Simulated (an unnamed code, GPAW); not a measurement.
# Ballistic transport through propane-1,3-dithiol between two Pd chains, from relaxation to T(E), part 2 of 4

Aim: the conductance of propane-1,3-dithiol between two Pd chains after relaxation, and whether geometry, basis or functional moves it most.

GPAW 26.7.0 and the unnamed code; unnamed-code plane waves; relaxation of the junction with the lead ends held; PAW set soft_1 (the session's first sound run).

So far. Step 2 (Relaxation): The relaxation lowered the energy of the cell by 2.69 eV.

### Step 3. Plane waves, PBE

Plane waves give the reference curve, free of the bias of atom-centred orbitals.

This step: unnamed-code plane waves; Landauer transmission by layers, zero bias; PAW set soft_1 (unnamed code).

File input.yaml:

```yaml
crystal:
  lattice:
    - [11.9941548087, 0.0, 0.0]
    - [0.0, 12.4852869061, 0.0]
    - [0.0, 0.0, 43.4359185069]
  atoms:
    - { symbol: Pd, position: [0.5, 0.5, 0.0287780262] }
    - { symbol: Pd, position: [0.5, 0.5, 0.0863340785] }
    - { symbol: Pd, position: [0.5, 0.5, 0.1438901309] }
    - { symbol: Pd, position: [0.5, 0.5, 0.2014461833] }
    - { symbol: Pd, position: [0.5, 0.5, 0.2590022356] }
    - { symbol: Pd, position: [0.5, 0.5, 0.316558288] }
    - { symbol: Pd, position: [0.5376860449, 0.3925173222, 0.3670677491] }
    - { symbol: Pd, position: [0.4049748889, 0.5528792474, 0.3686299865] }
    - { symbol: S, position: [0.4330014762, 0.438658566, 0.4085342649] }
    - { symbol: H, position: [0.5228617965, 0.5805342211, 0.4389356993] }
    - { symbol: H, position: [0.5965025279, 0.4569285478, 0.4415660173] }
    - { symbol: C, position: [0.5135357435, 0.4938694951, 0.4420306501] }
    - { symbol: H, position: [0.367756572, 0.5049908042, 0.4714191578] }
    - { symbol: C, position: [0.4499030267, 0.4659344266, 0.4718341765] }
    - { symbol: H, position: [0.4342340038, 0.3791744119, 0.4725435093] }
    - { symbol: C, position: [0.5122603465, 0.4990826623, 0.501532093] }
    - { symbol: H, position: [0.5922672239, 0.4567340914, 0.503469621] }
    - { symbol: H, position: [0.5287631079, 0.5855369963, 0.5018735632] }
    - { symbol: S, position: [0.4245768371, 0.4630870788, 0.5351620859] }
    - { symbol: Pd, position: [0.4677211292, 0.5449497797, 0.5784758345] }
    - { symbol: Pd, position: [0.5206483484, 0.4472428717, 0.6277363014] }
    - { symbol: Pd, position: [0.5, 0.5, 0.683441712] }
    - { symbol: Pd, position: [0.5, 0.5, 0.7409977644] }
    - { symbol: Pd, position: [0.5, 0.5, 0.7985538167] }
    - { symbol: Pd, position: [0.5, 0.5, 0.8561098691] }
    - { symbol: Pd, position: [0.5, 0.5, 0.9136659215] }
    - { symbol: Pd, position: [0.5, 0.5, 0.9712219738] }
kpoints:
  mp_grid: { grid: [1, 1, 2] }
hamiltonian:
  xc: pbe
  pseudopotentials: { kind: paw, paw: { folder: soft_1 } }
scf:
  occupations: { method: fermi_dirac, width: 0.1 }
output:
  transmission:
    leads: [[0, 1]]
    e_range: [-2, 2]
    de: 0.025
    kmesh: [1, 1]
    reduced_basis: true
  write_potential: true
  write_density: true
  volumetric_format: npy
  elf: true
```

Started as:

```console
$ dft run input.yaml --threads 4 --pin off --max-ram 8192MiB --backend cpu --events-out ev --progress --plain --runs-dir out
```

Numbers of over 12 decimals in the logs are rounded to 6 here.

The program printed:

```text
Engine: dft, aarch64-unknown-linux-gnu
Pseudopotentials: kind: paw
Pseudopotential: Pd, paw, valence charge 18, recommended cutoff 420 eV (normal), soft_1/Pd.paw
Pseudopotential: S, paw, valence charge 6, recommended cutoff 420 eV (normal), soft_1/S.paw
Pseudopotential: H, paw, valence charge 1, recommended cutoff 420 eV (normal), soft_1/H.paw
Pseudopotential: C, paw, valence charge 4, recommended cutoff 420 eV (normal), soft_1/C.paw
Functional definition: PBE
  parameter kappa = 0.804
  parameter beta = 0.066725
  exchange = pbe_x(kappa = kappa, mu = beta*pi^2/3)
  correlation = pbe_c(beta = beta)
Crystal: 27 atoms, lattice volume = 6504.549 Å³
Basis set: ecut = 420 eV, 127005 PW (Γ)
Bands: 191, of which v1, the nominal top of the filled ones, is band 159 counted from 1 (158 counted from 0)
Symmetry: 1 space group operations
Space group: P1 (ITA 1), of the structure as read, at distance tolerance 1.9e-4 Å
k-points: 2
Non-local potential: Pd, projectors of the file, l = 0: 2, l = 1: 2, l = 2: 2, l = 3: 1
Non-local potential: S, projectors of the file, l = 0: 2, l = 1: 2, l = 2: 1
Non-local potential: H, projectors of the file, l = 0: 2, l = 1: 1
Non-local potential: C, projectors of the file, l = 0: 2, l = 1: 2, l = 2: 1
PAW form: soft (Blöchl's): semilocal exchange-correlation on the pseudo side does not see the compensation charge
PAW one-centre angular grid: Pd, 590 points (default); XC on 64 Gauss nodes
PAW one-centre angular grid: S, 110 points (default); XC on 64 Gauss nodes
PAW one-centre angular grid: H, 110 points (default); XC on 64 Gauss nodes
PAW one-centre angular grid: C, 110 points (default); XC on 64 Gauss nodes
Initial density: superposition of atomic densities (neutral atoms: chi_scale 0, normalization atom)
Initial wavefunctions: pseudopotential atomic-orbital guess
Functional: x = pbe(κ = 0.804, μ = 0.219515), c = pbe(β = 0.066725)
SCF iter   1: F=—  HF=-114207.345709 eV  |F-HF|=—  |Δ(HF+E_count)|=         —  Δρ=3.71e-2  dr2=1.38e2  ethr=3.10e-3  ⟨swp⟩=16.5  Hψ=2649  notcnv=0
preconditioner: auto → LDOS  [metal: Δε(μ)=0.032 eV  Ē_g=4.058 eV  σ=0.100 eV  W_gap=0.08  n_scr=494 (ndim 8)  ℏωp=6.2 eV  f_vac=0.855  D(μ)=31.04/eV (n_scr^D=92)  β→1.0]
SCF iter   2: F=—  HF=-114194.797160 eV  |F-HF|=—  |Δ(HF+E_count)|=    1.25e1  Δρ=3.38e-2  dr2=1.25e2  ethr=3.10e-3  ⟨swp⟩=10.0  Hψ=1197  notcnv=0  defer=1
SCF iter   3: F=—  HF=-114184.698505 eV  |F-HF|=—  |Δ(HF+E_count)|=    1.01e1  Δρ=9.58e-3  dr2=1.53e1  ethr=3.10e-3  ⟨swp⟩=4.0  Hψ=1024  notcnv=0  defer=24
SCF iter   4: F=—  HF=-114183.504335 eV  |F-HF|=—  |Δ(HF+E_count)|=    1.19e0  Δρ=5.08e-3  dr2=4.20e0  ethr=3.10e-3  ⟨swp⟩=3.5  Hψ=887  notcnv=0  defer=19
[...]
SCF iter   9: F=—  HF=-114183.071085 eV  |F-HF|=—  |Δ(HF+E_count)|=   1.00e-3  Δρ=2.58e-4  dr2=1.13e-2  ethr=1.87e-5  ⟨swp⟩=2.0  Hψ=361  notcnv=0  defer=18
[...]
SCF iter  13: F=—  HF=-114183.071091 eV  |F-HF|=—  |Δ(HF+E_count)|=   4.86e-5  Δρ=1.58e-5  dr2=3.38e-5  ethr=3.69e-8  ⟨swp⟩=2.0  Hψ=371  notcnv=0  defer=18
SCF iter  14: F=—  HF=-114183.071602 eV  |F-HF|=—  |Δ(HF+E_count)|=   5.11e-4  Δρ=6.37e-6  dr2=5.82e-6  ethr=1.06e-8  ⟨swp⟩=2.5  Hψ=472  notcnv=0  defer=23
SCF iter  15: F=—  HF=-114183.071606 eV  |F-HF|=—  |Δ(HF+E_count)|=   4.02e-6  Δρ=2.85e-6  dr2=1.05e-6  ethr=1.83e-9  ⟨swp⟩=2.5  Hψ=472  notcnv=0  defer=23
SCF iter  16: F=—  HF=-114183.071609 eV  |F-HF|=—  |Δ(HF+E_count)|=   2.89e-6  Δρ=1.51e-6  dr2=2.55e-7  ethr=3.29e-10  ⟨swp⟩=2.0  Hψ=469  notcnv=0  defer=23
SCF iter  17: F=-114183.071610 eV  HF=-114183.071610 eV  |F-HF|=2.39e-8  |Δ(HF+E_count)|=   2.83e-7  Δρ=8.42e-7  dr2=8.67e-8  ethr=3.14e-11  ⟨swp⟩=32.5  Hψ=1660  notcnv=0
smearing: bands 158 to 159 share 1.946 electrons (they would hold 2.000 with every lower band full and every higher one empty; bands counted from 0; each is filled to between 0.4650 and 0.5111 of a full level; at each k-point the levels lie within 1.8e-2 eV, against a smearing width of 0.1000 eV). The entropy term TS of this state is 1.5716 eV
SCF 1 converged in 17 iterations: F = -114183.071610 eV  dr2 = 8.67e-8
[...]
WARN: The input density's exchange-correlation potential varies sharply where the density is thin. Do not read a vacuum level from v_tot or v_xc, or from such a field of the output density. On a cell that repeats whose density bears no net charge and no dipole along the vacuum's axis use v_es (v_loc + v_h of the components); under efield.dipole_correction with no amplitude use v_es + v_field, which holds any external [...]
SCF converged after 17 iterations
Free energy (F): -114183.071610 eV
Harris-Foulkes:  -114183.071610 eV  (|F-HF|=2.39e-8)
Internal energy: -114181.500031 eV  (E = F + TS)
E sigma→0 (E₀):  -114182.285820 eV
Entropy (-TS):   -1.571578 eV (-58.207 meV/atom)
Fermi energy:    -4.106491 eV
--- Per-component energies (eV) ---
  E_band       = -9092.988140
  E_kinetic    = 7762.160649
  E_local      = -127207.698242  (includes V_loc(G=0)·N_el)
  E_nonlocal   = 6112.863893
  E_hartree    = 57162.369606
  E_xc         = -2541.345435
  E_vxc        = -3142.266661  (∫ρ·V_xc dr)
  E_paw        = -62535.208825  (= ΣΔE_a)
  E_vpaw       = -6942.780463  (= ΣTr[D̂ρ^β])
  E_aug_tail   = -0.002740  (compensation charges beyond the density's cutoff)
  E_ewald      = 7065.361062
  E_smearing   = -1.571578  (= −TS)
  E_closure    = 0.000000  (closes the sum)
  Σ components = -114183.071610   (vs F -114183.071610, Δ=0.00e0)
--- Band table (eV) ---
  k-point 0: bands = [... 155 lower, -4.2340, -4.2134, -4.1512, -4.1079, -4.0931, -4.0594, -4.0139, -4.0011, ... 28 higher]
  k-point 1: bands = [... 155 lower, -4.2523, -4.2067, -4.1622, -4.1109, -4.0925, -4.0564, -4.0085, -3.9923, ... 28 higher]
Error: transmission: the layers need 6.65 GiB and 6.21 GiB are left: raise the memory limit; a lower cutoff, a narrower range of energies or a smaller cross-section takes less, and so, most of all in a narrow cell, do fewer energies or wavevectors
```

The job ended after 3.7 min (4 threads of Arm Neoverse V2, shared host; peak memory 6.7 GiB).

The run ended with an error after its SCF cycle had converged; no result of it is taken.

The program's message: “Error: transmission: the layers need 6.65 GiB and 6.21 GiB are left: raise the memory limit; a lower cutoff, a narrower range of energies or a smaller cross-section takes less, and so, most of all in …”

### Step 4. Double-zeta polarised basis

The script solves lead and junction separately, takes H and S in the orbital basis, and joins semi-infinite leads through their self-energies; the dzp basis is the working standard.

This step: GPAW LCAO, PAW setups; Landauer transmission from Green's functions with principal layers (ASE), zero bias (GPAW 26.7.0).

File run.py:

```python
import json
import numpy as np
from ase import Atoms
from ase.transport.calculators import TransportCalculator
from gpaw import GPAW, FermiDirac
from gpaw.lcao.tools import get_lcao_hamiltonian
from scipy.linalg import eigh

# The junction with lead layers at both ends, along the third cell vector
device = Atoms(
    ['Pd', 'Pd', 'Pd', 'Pd', 'Pd', 'Pd', 'Pd', 'Pd', 'S', 'H', 'H', 'C', 'H', 'C', 'H', 'C', 'H', 'H', 'S', 'Pd', 'Pd', 'Pd', 'Pd', 'Pd', 'Pd', 'Pd', 'Pd'],
    positions=[
        [5.99708, 6.24264, 1.25000],
        [5.99708, 6.24264, 3.75000],
        [5.99708, 6.24264, 6.25000],
        [5.99708, 6.24264, 8.75000],
        [5.99708, 6.24264, 11.25000],
        [5.99708, 6.24264, 13.75000],
        [6.44909, 4.90069, 15.94392],
        [4.85733, 6.90286, 16.01178],
        [5.19349, 5.47678, 17.74506],
        [6.27129, 7.24814, 19.06558],
        [7.15454, 5.70488, 19.17983],
        [6.15943, 6.16610, 19.20001],
        [4.41093, 6.30496, 20.47652],
        [5.39621, 5.81732, 20.49455],
        [5.20827, 4.73410, 20.52536],
        [6.14413, 6.23119, 21.78451],
        [7.10374, 5.70246, 21.86867],
        [6.34207, 7.31060, 21.79934],
        [5.09244, 5.78178, 23.24526],
        [5.60992, 6.80385, 25.12663],
        [6.24474, 5.58396, 27.26630],
        [5.99708, 6.24264, 29.68592],
        [5.99708, 6.24264, 32.18592],
        [5.99708, 6.24264, 34.68592],
        [5.99708, 6.24264, 37.18592],
        [5.99708, 6.24264, 39.68592],
        [5.99708, 6.24264, 42.18592]],
    cell=[[11.99415, 0.0, 0.0], [0.0, 12.48529, 0.0], [0.0, 0.0, 43.43592]],
    pbc=True)

# One principal layer of the lead: the first 5 atoms of the device
lead = Atoms(
    ['Pd', 'Pd', 'Pd', 'Pd', 'Pd'],
    positions=[
        [5.99708, 6.24264, 1.25000],
        [5.99708, 6.24264, 3.75000],
        [5.99708, 6.24264, 6.25000],
        [5.99708, 6.24264, 8.75000],
        [5.99708, 6.24264, 11.25000]],
    cell=[[11.99415, 0.0, 0.0], [0.0, 12.48529, 0.0], [0.0, 0.0, 12.5]],
    pbc=True)

settings = dict(mode='lcao', basis='dzp', xc='PBE', h=0.2,
                occupations=FermiDirac(0.1), maxiter=250,
                mixer=dict(beta=0.1, nmaxold=8, weight=100.0),
                convergence=dict(density=0.0001))
energies = np.arange(-2, 2 + 1e-9, 0.025)
eta = 0.0001
n1, n2 = 1, 1
# k and -k transmit alike, so half of the mesh across the current serves
mesh = [(i, j) for i in range(n1) for j in range(n2) if (i, j) <= (-i % n1, -j % n2)]
weights = np.array([1 if (i, j) == (-i % n1, -j % n2) else 2 for i, j in mesh]) / (n1 * n2)


def ground_state(atoms, size, txt):
    atoms.calc = GPAW(kpts={'size': size, 'gamma': True}, symmetry={'tolerance': 1e-3}, txt=txt, **settings)
    atoms.get_potential_energy()
    return atoms.calc.get_fermi_level()


def blocks(atoms, fermi, points, nz, cells):
    """H - E_F S and S between cell 0 and the cells above it, at each point across the current."""
    kz = np.arange(nz) / nz
    calc = atoms.calc.fixed_density(kpts=[(*k, z) for k in points for z in kz], symmetry='off', txt=None)
    H, S = get_lcao_hamiltonian(calc)
    H = (H - fermi * S).reshape(len(H), len(points), nz, *S.shape[1:])
    S = S.reshape(H.shape[1:])
    phases = [np.exp(-2j * np.pi * kz * R) / nz for R in cells]
    return [(np.einsum('skzij,z->ksij', H, p), np.einsum('kzij,z->kij', S, p)) for p in phases]


def pair(a, b):
    return np.block([[a, b], [b.T.conj(), a]])


def count_channels(h, s, cells, nk=240):
    """Half the number of times that the lead's bands cross each energy, unfolded to its shortest repeat."""
    b = len(h) // cells
    bands = []
    for k in (np.arange(nk + 1) + 0.5) / nk:
        hk, sk = h[:b, :b].copy(), s[:b, :b].copy()
        for R in range(1, cells):
            phase, block = np.exp(2j * np.pi * k * R), slice(R * b, (R + 1) * b)
            hk += h[:b, block] * phase + (h[:b, block] * phase).T.conj()
            sk += s[:b, block] * phase + (s[:b, block] * phase).T.conj()
        w, u = eigh(sk)
        x = u[:, w > 1e-5] / w[w > 1e-5]**0.5  # drop near-dependent combinations
        bands.append(np.r_[eigh(x.T.conj() @ hk @ x, eigvals_only=True), [1e9] * (w <= 1e-5).sum()])
    below = np.array(bands)[:, :, None] < energies
    return (below[1:] != below[:-1]).sum((0, 1)) / 2


fermi_lead = ground_state(lead, (1, 1, 9), 'lead.txt')
fermi_device = ground_state(device, (1, 1, 2), 'device.txt')
T, channels, eigen, tail, misfit, shifts = [], [], [], 0.0, 0.0, []
for first in range(0, len(mesh), 152):
    points = [(i / n1, j / n2) for i, j in mesh[first:first + 152]]
    (H0k, S0k), (H1k, S1k), (H2k, _) = blocks(lead, fermi_lead, points, 5, range(3))
    [(Hk, Sk)] = blocks(device, fermi_device, points, 2, [0])
    tail = max(tail, abs(H2k).max())
    for H0, S0, H1, S1, H, S in zip(H0k, S0k, H1k, S1k, Hk, Sk):
        n = len(S0)
        # Shift the lead onto the potential of the device's first layer
        shift = ((H[:, 0, 0] - H0[:, 0, 0]) / S0[0, 0]).real.mean()
        shifts.append(shift)
        misfit = max(misfit, abs(H[:, :n, :n] - H0 - shift * S0).max())
        Tk, Ck, Ek = [], [], []
        for s in range(len(H)):
            t = s % len(H0)  # a lead without moments serves both spins
            h1, s1 = pair(H0[t] + shift * S0, H1[t] + shift * S1), pair(S0, S1)
            leads = dict(h1=h1, s1=s1, energies=energies, eta=eta, eta1=eta, eta2=eta)
            calc = TransportCalculator(h=H[s], s=S, eigenchannels=3, **leads)
            Tk.append(calc.get_transmission())
            Ek.append(np.sort(calc.eigenchannels_ne, axis=0)[::-1])
            Ck.append(count_channels(h1, s1, 10))
        T.append(Tk)
        channels.append(Ck)
        eigen.append(Ek)
T, channels = np.array(T), np.array(channels)
mean, open_channels = np.einsum('kse,k->se', T, weights), np.einsum('kse,k->se', channels, weights)

print(f'basis functions: device {len(S)}, principal layer {n}')
print(f'Fermi level: lead {fermi_lead:.4f} eV, device {fermi_device:.4f} eV; lead shifted by {np.mean(shifts):.4f} eV')
print(f'largest coupling past the next layer {tail:.2e} eV, largest misfit of the first layer {misfit:.3f} eV')
print('  E-E_F (eV)   ' + 'T (one spin)  channels')
for e, t, c in zip(energies, mean.T, open_channels.T):
    print(f'{e:10.3f}  ', *[f'{x:11.4e}' for x in t], *[f'{x:9.4f}' for x in c])

kT = 8.617333e-5 * 300
fine = np.linspace(energies[0], energies[-1], 4001)
both = np.exp(np.interp(fine, energies, np.log(np.maximum(mean.sum(0) * 2 / len(mean), 1e-30))))
fermi = lambda mu: 1 / (1 + np.exp(np.clip((fine - mu) / kT, -200, 200)))
slope = fermi(0) * (1 - fermi(0)) / kT
G = np.trapezoid(both * slope, fine) / 2
seebeck = -np.trapezoid(both * slope * fine, fine) / (2 * G * 300) * 1e6
print(f'conductance at 300 K: {G:.5g} G0 a cell; thermopower {seebeck:.4g} uV/K')
bias = [0.1, 0.2, 0.5, 1.0, 1.5, 2.0]
current = [38.74 * np.trapezoid(both * (fermi(V / 2) - fermi(-V / 2)), fine) for V in bias]
for V, I in zip(bias, current):
    print(f'current from the zero-bias T(E) at {V} V: {I:.5g} uA')
zero = abs(energies).argmin()
json.dump(dict(energies=energies.tolist(), T=mean.tolist(), channels=open_channels.tolist(), G=G, seebeck=seebeck,
               bias=bias, current=current, tail=tail, misfit=misfit, shift=np.mean(shifts), n_device=len(S), n_lead=n,
               fermi=[fermi_lead, fermi_device], energy=device.get_potential_energy(),
               moments=device.get_magnetic_moments().tolist(), mesh=mesh, weights=weights.tolist(),
               T_k=T[:, :, zero].tolist(), eigen=np.array(eigen[0]).tolist()), open('result.json', 'w'))
```

Started as:

```console
$ OMP_NUM_THREADS=1 OPENBLAS_NUM_THREADS=1 python run.py
```

The program printed:

```text
basis functions: device 527, principal layer 135
Fermi level: lead -4.4973 eV, device -4.2901 eV; lead shifted by -0.0015 eV
largest coupling past the next layer 1.07e-04 eV, largest misfit of the first layer 0.184 eV
  E-E_F (eV)   T (one spin)  [channel counts left out]
    -2.000    3.7413e-02
    -1.975    3.8250e-02
    -1.950    3.8544e-02
    -1.925    3.8378e-02
    -1.900    3.7855e-02
    -1.875    3.7327e-02
    -1.850    3.6913e-02
    -1.825    3.6846e-02
    -1.800    3.7322e-02
    -1.775    3.8548e-02
    -1.750    4.0770e-02
    -1.725    4.4331e-02
    -1.700    4.9739e-02
    -1.675    5.7787e-02
    -1.650    6.9738e-02
    -1.625    8.7412e-02
[...]
1.825    1.7218e-02
     1.850    1.6899e-02
     1.875    1.6587e-02
     1.900    1.6280e-02
     1.925    1.5978e-02
     1.950    1.5681e-02
     1.975    1.5386e-02
     2.000    1.5092e-02
conductance at 300 K: 0.10677 G0 a cell; thermopower 1.279 uV/K
current from the zero-bias T(E) at 0.1 V: 0.82983 uA
current from the zero-bias T(E) at 0.2 V: 1.6645 uA
current from the zero-bias T(E) at 0.5 V: 3.9248 uA
current from the zero-bias T(E) at 1.0 V: 6.5052 uA
current from the zero-bias T(E) at 1.5 V: 7.9916 uA
current from the zero-bias T(E) at 2.0 V: 10.16 uA
```

This step gave:

```yaml
conductance: 0.1068 G₀
largest_coupling_past_the_next_principal_layer: 1.07e-4 eV
largest_misfit_of_the_first_principal_layer: 0.1843 eV
shift_that_aligns_the_lead: -0.001498 eV
basis_functions_of_the_junction: 527
basis_functions_of_a_principal_layer: 135
transmission_at_the_fermi_level_one_spin: 0.1055
```

One spin. Table of transmission, zone mean by energy, zero at the Fermi level:

| energy (eV) | transmission, zone mean |
| --- | --- |
| -2.000 | 0.0374 |
| -1.800 | 0.0373 |
| -1.600 | 0.114 |
| -1.525 | 0.227 |
| -1.400 | 0.0821 |
| -1.200 | 0.0489 |
| -1.025 | 0.0934 |
| -1.000 | 0.0898 |
| -0.800 | 0.0615 |
| -0.600 | 0.0169 |
| -0.400 | 0.0552 |
| -0.200 | 0.109 |
| -0.125 | 0.118 |
| 0.000 | 0.105 |
| 0.200 | 0.0795 |
| 0.400 | 0.0692 |
| 0.600 | 0.0568 |
| 0.800 | 0.0448 |
| 1.000 | 0.0356 |
| 1.200 | 0.0290 |
| 1.400 | 0.0242 |
| 1.600 | 0.0205 |
| 1.800 | 0.0175 |
| 2.000 | 0.0151 |

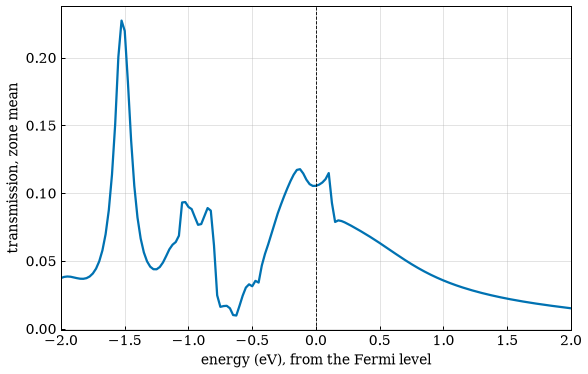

Transmission, zone mean, plotted against energy.

Not self-consistent under bias; the bias window is split evenly. Table of current through one cell, from the zero-bias transmission by bias:

| bias (V) | current through one cell, from the zero-bias transmission (μA) |
| --- | --- |
| 0.100 | 0.830 |
| 0.200 | 1.66 |
| 0.500 | 3.92 |
| 1.000 | 6.51 |
| 1.500 | 7.99 |
| 2.000 | 10.2 |

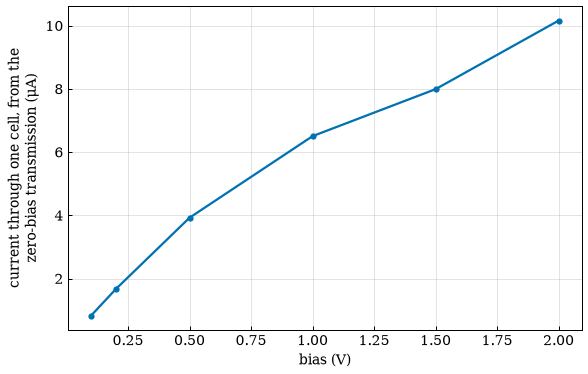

Current through one cell, from the zero-bias transmission against bias.

Table of transmission of the three most open eigenchannels by energy, zero at the Fermi level:

| energy (eV) | channel 1 | channel 2 | channel 3 |
| --- | --- | --- | --- |
| -2.000 | 0.0373 | 9.2e-5 | 2.4e-5 |
| -1.500 | 0.220 | 9.1e-5 | 1.7e-5 |
| -1.000 | 0.0863 | 0.00314 | 3.9e-4 |
| -0.500 | 0.0279 | 0.00326 | 2.2e-4 |
| 0.000 | 0.0907 | 0.0147 | 6.0e-5 |
| 0.500 | 0.0632 | 3.1e-11 | 0 |
| 1.000 | 0.0356 | 2.2e-11 | 0 |
| 1.500 | 0.0222 | 9.1e-12 | 0 |
| 2.000 | 0.0151 | 0 | 0 |

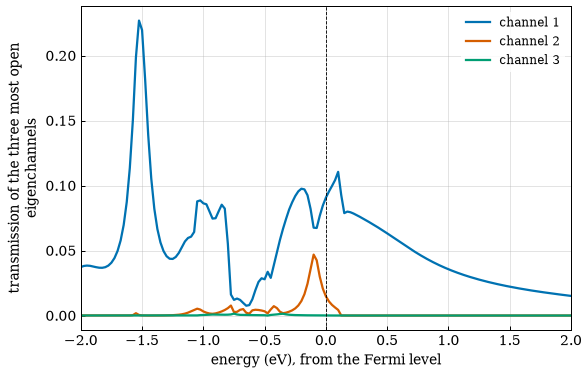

Transmission of the three most open eigenchannels, plotted against energy.

Couplings past the next layer reach 1.1e-4 eV, small enough to drop; the matrix elements of the cell's first layer differ from the bulk lead's by up to 0.18 eV. That layer keeps its own values in the calculation, and only beyond it is the lead taken as perfect. The Fermi levels of lead and junction count from different zeros of potential, one for each periodic cell; with both set to zero, the small remaining shift is what aligns them. By hand: G = 0.1068 × 77.48 μS = 8.27 μS, a resistance of 121 kΩ; at 0.1 V a linear junction would pass 0.827 μA, and the integral over the bias window gives 0.830 μA.

(Part 2 of 4 ends here.)

[Logs are printed without paths, hosts, clocks, repeated set-up lines and the standing remarks that a program may print on its own settings, such as how far it seeks lower states.]

[Hosts, paths, dates, database ids (printed as entryN), source tags and the programs' standing remarks are cut or masked in the printed files.]
